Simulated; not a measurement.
Single-point calculation of RbLuS₂

System: RbLuS₂ (R-3m, 4 atoms in the cell).
Method: DFT, PBE, plane waves, PAW, no spin polarisation.

The structure was built on a prototype by a generator; it need not be a known phase. Figures and captions count atoms from 1; the log counts them from 0 in places.

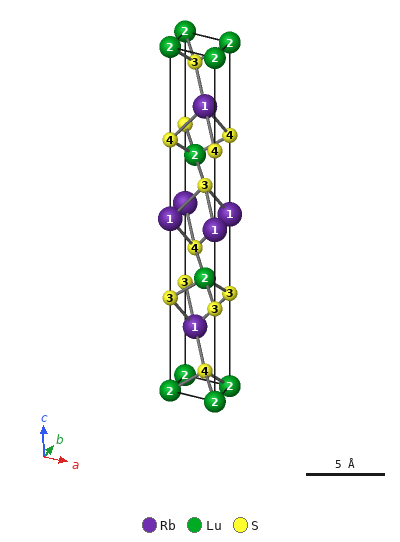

The structure as given in the input (ball-and-stick view of the cell 3 times as large as that of the calculation, set on its symmetry axes, seen slightly off an axis; atoms are numbered from 1 in the order of the input).

### The input
```yaml
crystal:
  lattice:
    - [1.993398979651, 1.150889437538, 7.628718192639]
    - [-1.993398979651, 1.150889437538, 7.628718192639]
    - [8.485465760209e-33, -2.301778874973, 7.628718192655]
  atoms:
    - { symbol: Rb, position: [0.5, 0.5, 0.5] }
    - { symbol: Lu, position: [-3.140418033057e-19, -3.140418033057e-19, -3.140418033191e-19] }
    - { symbol: S, position: [0.2700688818567, 0.2700688818567, 0.2700688818567] }
    - { symbol: S, position: [0.7299311181433, 0.7299311181433, 0.7299311181433] }
basis:
  ecutwfc: 420
  ecutrho_ratio: 4
kpoints:
  mp_grid: { grid: [8, 8, 8] }
hamiltonian:
  xc: pbe
scf:
  occupations: { method: gaussian, width: 0.05 }
  mixing: { algorithm: msr1, beta: 0.1, ndim: 16 }
output:
  forces: true
  stress: true
```

Run on 4 threads of Arm Neoverse N1, 24 GiB of memory available, shared host.

Launched with:
```bash
dft run input.yaml --threads 4 --pin off --max-ram 6144MiB --backend cpu --events-out ev --progress --plain --runs-dir out
```

### What the program printed
```
basis.fft_grid_basis auto: the FFT boxes are laid along the combinations [[1, 0, -1], [0, 1, -1], [0, 0, 1]] of the cell's own vectors, 3.987, 3.987 and 7.968 Å long. The dense box has 27×27×54 points. Along the cell's own vectors, as sized, it would have 54×54×54, 4.00 times as many. Of the 12 symmetry operations that the crystal satisfies within crystal.symmetry.tolerance (time reversal apart; of a slab, those that keep its plane) the dense box along the cell's own vectors carries 12, and the one as laid loses 8 of those. basis.fft_grid_basis: typed keeps the cell's own vectors: state it where this run's energies or levels are differenced outside the engine with another run's, or held beside a run that keeps those vectors.
Engine: dft, aarch64-unknown-linux-gnu
Pseudopotentials: kind: paw
Pseudopotential: Rb, paw, valence charge 9, recommended cutoff 420 eV (normal), Rb.paw
Pseudopotential: Lu, paw, valence charge 25, recommended cutoff 420 eV (normal), Lu.paw
Pseudopotential: S, paw, valence charge 6, recommended cutoff 420 eV (normal), S.paw
Functional definition: PBE
  parameter kappa = 0.804
  parameter beta = 0.06672455060314922
  exchange = pbe_x(kappa = kappa, mu = beta*pi^2/3)
  correlation = pbe_c(beta = beta)
Crystal: 4 atoms, lattice volume = 105.010 Å³
Basis set: ecut = 420 eV, 2065 PW (Γ), FFT grids on a1−a3, a2−a3, a3, exchange–correlation on 54×54×108 points (8 copies of the dense FFT grid, shifted against one another)
Bands: 27, of which v1, the nominal top of the filled ones, is band 23 counted from 1 (22 counted from 0)
Symmetry: 12 space group operations
Space group: R-3m (ITA 166), of the structure as read, at distance tolerance 4.7e-5 Å
k-points: 65 of 512
Non-local potential: Rb, projectors of the file, l = 0: 3, l = 1: 2, l = 2: 2
Non-local potential: Lu, projectors of the file, l = 0: 3, l = 1: 2, l = 2: 2, l = 3: 3
Non-local potential: S, projectors of the file, l = 0: 2, l = 1: 2, l = 2: 2
PAW form: soft (Blöchl's): semilocal exchange-correlation on the pseudo side does not see the compensation charge
PAW one-centre angular grid: Rb, 110 points (default); XC on 64 Gauss nodes
PAW one-centre angular grid: Lu, 590 points (default); XC on 64 Gauss nodes
PAW one-centre angular grid: S, 110 points (default); XC on 64 Gauss nodes
Initial density: superposition of atomic densities (neutral atoms: chi_scale 0, normalization atom), corrected by the library's trained network
Initial wavefunctions: pseudopotential atomic-orbital guess
Functional: x = pbe(κ = 0.804, μ = 0.2195149727645171), c = pbe(β = 0.06672455060314922)
SCF iter   1: F=—  HF=-19811.183811 eV  |F-HF|=—  |Δ(HF+E_count)|=         —  Δρ=7.17e-4  dr2=7.07e-4  ethr=1.77e-3  ⟨swp⟩=7.4  Hψ=8854  notcnv=0
preconditioner: auto → none  [insulator: Δε(μ)=2.290 eV  Ē_g=9.360 eV  σ=0.050 eV  W_gap=1.00  n_scr=28 (ndim 16)  ℏωp=21.7 eV  f_vac=0.053  D(μ)=0.00/eV (n_scr^D=0)  ε∞_Penn≈6.4]
SCF iter   2: F=—  HF=-19811.181462 eV  |F-HF|=—  |Δ(HF+E_count)|=   2.35e-3  Δρ=5.74e-4  dr2=3.98e-4  ethr=1.54e-6  ⟨swp⟩=3.7  Hψ=5680  notcnv=0
SCF iter   3: F=—  HF=-19811.181374 eV  |F-HF|=—  |Δ(HF+E_count)|=   8.77e-5  Δρ=4.94e-4  dr2=2.89e-4  ethr=8.65e-7  ⟨swp⟩=1.1  Hψ=1790  notcnv=0
SCF iter   4: F=—  HF=-19811.181292 eV  |F-HF|=—  |Δ(HF+E_count)|=   8.21e-5  Δρ=3.64e-4  dr2=1.55e-4  ethr=6.28e-7  ⟨swp⟩=2.1  Hψ=2970  notcnv=0
SCF iter   5: F=—  HF=-19811.181314 eV  |F-HF|=—  |Δ(HF+E_count)|=   2.25e-5  Δρ=1.26e-4  dr2=1.19e-5  ethr=3.36e-7  ⟨swp⟩=2.0  Hψ=3136  notcnv=0
SCF iter   6: F=—  HF=-19811.181365 eV  |F-HF|=—  |Δ(HF+E_count)|=   5.03e-5  Δρ=6.24e-5  dr2=1.47e-6  ethr=2.59e-8  ⟨swp⟩=2.0  Hψ=3234  notcnv=0
SCF iter   7: F=—  HF=-19811.181360 eV  |F-HF|=—  |Δ(HF+E_count)|=   4.34e-6  Δρ=3.77e-5  dr2=4.79e-7  ethr=3.19e-9  ⟨swp⟩=3.0  Hψ=3586  notcnv=0
SCF iter   8: F=—  HF=-19811.181355 eV  |F-HF|=—  |Δ(HF+E_count)|=   5.25e-6  Δρ=7.60e-6  dr2=8.62e-8  ethr=2.17e-10  ⟨swp⟩=4.9  Hψ=11782  notcnv=0
SCF iter   9: F=—  HF=-19811.181355 eV  |F-HF|=—  |Δ(HF+E_count)|=   2.71e-7  Δρ=2.31e-6  dr2=3.09e-9  ethr=1.87e-10  ⟨swp⟩=6.1  Hψ=8848  notcnv=0
SCF iter  10: F=-19811.181355 eV  HF=-19811.181355 eV  |F-HF|=4.03e-8  |Δ(HF+E_count)|=   2.25e-8  Δρ=1.24e-6  dr2=7.24e-10  ethr=6.72e-12  ⟨swp⟩=5.4  Hψ=7268  notcnv=0
SCF 1 converged in 10 iterations: F = -19811.181355 eV  dr2 = 7.24e-10
  greatest PAW one-centre occupation: 0.998 electrons in one spin orbital (limit 2), on the Lu atom at site 1 (counted from 0), in its partial waves of l = 0
```

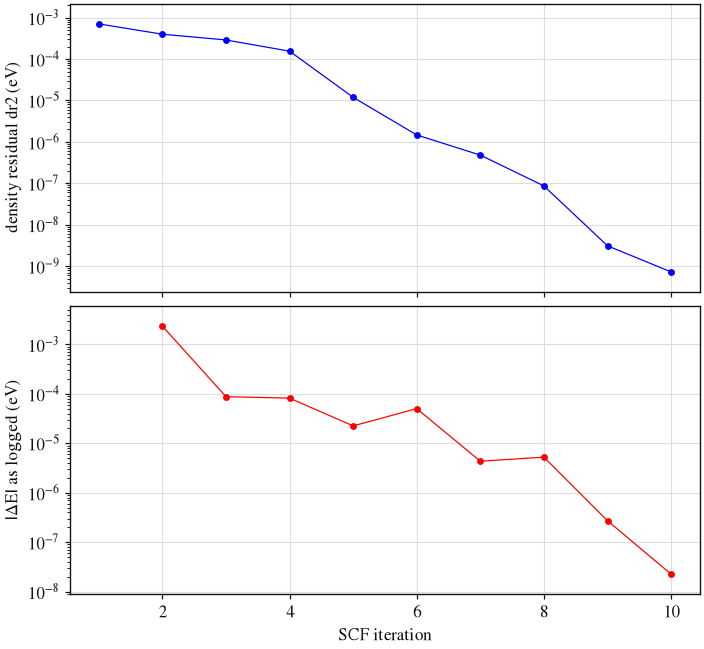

Convergence of the self-consistent field: density residual dr2 and size of the energy change against the SCF iteration. The residual falls at every step.

```
SCF converged after 10 iterations
Free energy (F): -19811.181355 eV
Harris-Foulkes:  -19811.181355 eV  (|F-HF|=4.03e-8)
Internal energy: -19811.181355 eV  (E = F + TS)
E sigma→0 (E₀):  -19811.181355 eV
Fermi energy:    8.247486 eV
--- Per-component energies (eV) ---
  E_band       = -166.566351
  E_kinetic    = 826.699316
  E_local      = -9836.382766  (includes V_loc(G=0)·N_el)
  E_nonlocal   = 805.617579
  E_hartree    = 4151.838267
  E_xc         = -545.808010
  E_vxc        = -573.748201  (∫ρ·V_xc dr)
  E_paw        = -11192.054977  (= ΣΔE_a)
  E_vpaw       = 307.572995  (= ΣTr[D̂ρ^β])
  E_aug_tail   = 0.000032  (compensation charges beyond the density's cutoff)
  E_ewald      = -4021.090797
  E_smearing   = -0.000000  (= −TS)
  E_closure    = 0.000000  (closes the sum)
  Σ components = -19811.181355   (vs F -19811.181355, Δ=0.00e0)
--- Forces (eV/Å), atoms counted from 1 ---
  atom   1  Rb     0.00000000     0.00000000     0.00000000
  atom   2  Lu     0.00000000     0.00000000     0.00000000
  atom   3  S      0.00000000    -0.00000000    -0.00790252
  atom   4  S      0.00000000     0.00000000     0.00790252
  max |Σ_I F_I| component: 9.53e-31 eV/Å
--- Stress (GPa, compression-positive) ---
        0.538145       0.000000       0.000000
        0.000000       0.538145       0.000000
        0.000000       0.000000       0.584363
  P = ⅓ Tr σ = 0.5536 GPa (5.536 kbar)
```

### Summary

- outcome: converged
- space group (tolerance 0.01 Å): R-3m (166)
- electrons treated: 46
- free energy: −19811.1814 eV
- Fermi energy: 8.247 eV
- pressure: 0.55 GPa
- largest force (length of the vector): 0.008 eV/Å
- wall time: 7.2 s (CPU time 27 s)
- peak memory: 0.49 GiB

### Notes

Settings chosen away from the usual ones: scf.mixing.algorithm = "msr1", scf.mixing.beta = 0.1, scf.mixing.ndim = 16.
